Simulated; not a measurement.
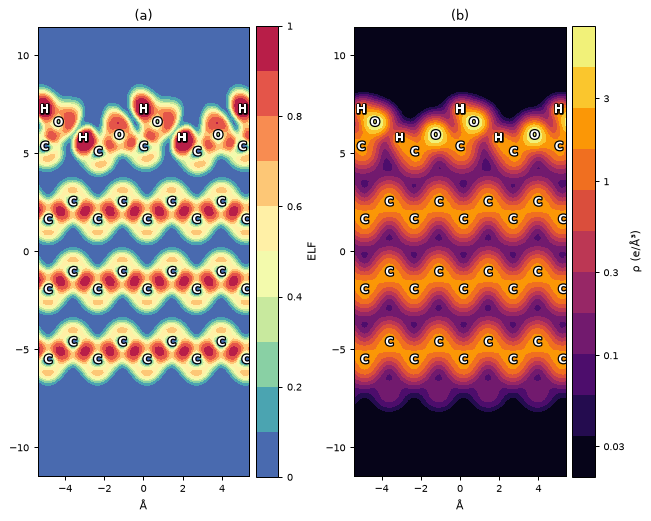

Figure. HC₂₈O₄ (slab). (a) ELF; (b) valence charge density (pseudo) on the (100) plane of the calculation cell, a cut from vacuum to vacuum.

Method: DFT PBE, scalar-relativistic, plane waves, PAW.

Core electrons are frozen (PAW), and the valence fields are smoothed inside the atomic spheres.

HC₂₈O₄ (slab), 66 atoms, a = 5.04 Å, b = 5.04 Å, c = 29.09 Å, α = 90.00°, β = 90.00°, γ = 90.00°.

Interpret the plot.

The section cuts through C, O and H sites.
O–H (0.98 Å): ρ at the midpoint is about 3.8 e/Å³; the ELF climbs to about 1 towards the hydrogen, as it does in any bond to H (an ordinary covalent bond to hydrogen).
C–H (1.06 Å): ρ at the midpoint is about 2.3 e/Å³; the ELF climbs to about 1 towards the hydrogen: a covalent bond by its length.
C–O (1.37 Å): ρ is about 2.3 e/Å³ halfway; the ELF peaks at about 0.85 between the atoms: a polar covalent bond.
C–O (1.42 Å): ρ is about 2.1 e/Å³ halfway; the ELF peaks at about 0.90 between the atoms; a shared but strongly polarised pair.
The density dies away to nearly zero in the vacuum.
The ELF also peaks beside O, away from the bonds: lone-pair regions.

The PBE relaxation behind this (66 atoms in its input) needed 2 min of wall time on 8 threads of AMD EPYC 9R14 (Zen 4), with a peak memory of 5.8 GiB. Command: `dft run input.yaml --threads 8 --pin off --max-ram 28672MiB --backend cpu --events-out ev --progress --plain --runs-dir out`. The host was shared, so the time is rough. The program was a development build.
